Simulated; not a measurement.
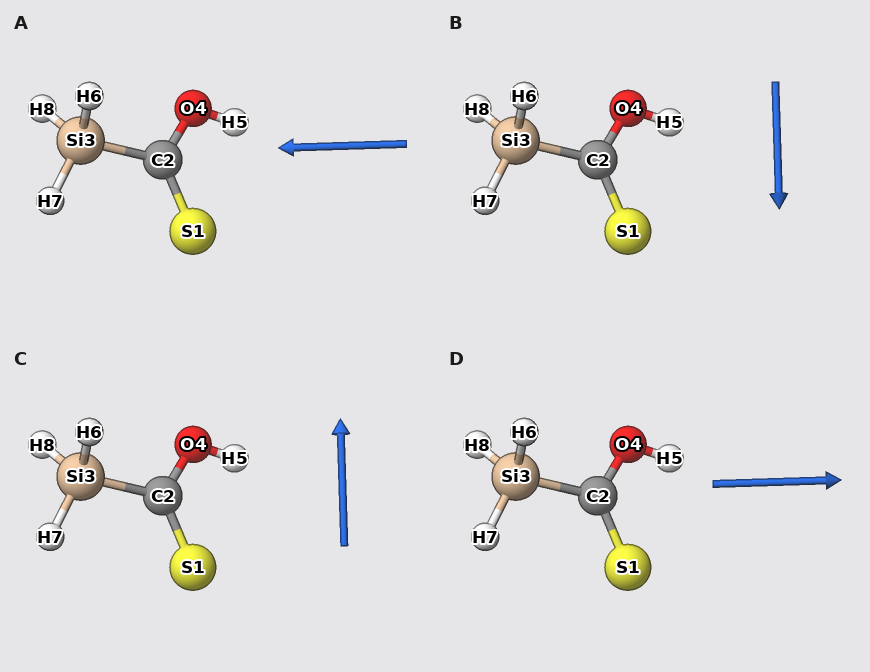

The same molecule four times, each with an arrow. The geometry was computed by an optimisation with PBE0-D4/def2-TZVP. Properties computed with RKS PBE0-D4/def2-TZVP.

**Which arrow points along the dipole moment, from the negative to the positive end?**

C. The dipole moment is 1.32 D; it points from the side of S1 to the side of O4, H6, H8 (the outermost atoms at the two ends).

Cost: the PBE0-D4/def2-TZVP vibrational analysis behind this (8 atoms in its input) took 73 s on 4 threads of Arm Neoverse V1. The host was shared with other jobs. The program was a development build.
